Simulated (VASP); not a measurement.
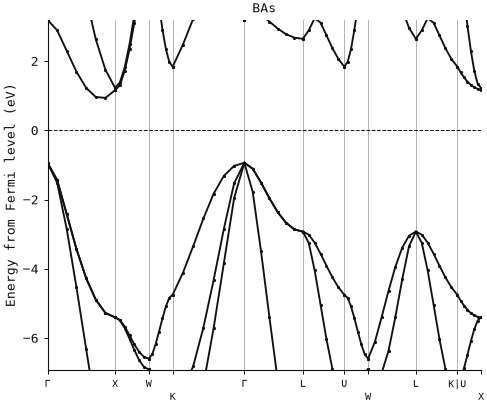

Band structure. Energies are counted from the Fermi level, put mid-gap where there is a gap.

Structure: zincblende BAs, space group F-43m (No. 216), 2 atoms in the primitive cell; cubic a = 4.777 Å.

Method: HSE06, VASP PAW PBE potentials, release 64 (B, As), no spin polarisation, no spin-orbit coupling, 6×6×6 k mesh, 520 eV cutoff, Gaussian smearing of 0.02 eV (VASP 6.6.1).

Read off the fundamental gap and say whether it is direct.

A semiconductor. The gap along this path is 1.88 eV and indirect, from the valence-band top at Γ to the conduction-band bottom between Γ and X; the smallest direct gap is 4.13 eV, at Γ.

What are the direct gaps at X, U and L?

The direct gaps are 6.56 eV at X, 6.59 eV at U and 5.57 eV at L.

The PAW data sets were made with another functional. Spin-orbit coupling is left out, which matters for As. The k mesh is thin for exact exchange.

Timing: the HSE06 band structure behind this (2 atoms in its input) needed 9.5 min (wall time) on one MPI rank of AMD EPYC 9R45 (Zen 5). Launch command: `mpirun -np 1 vasp_std > vasp.out`. The host was shared with other jobs, which can slow a run.
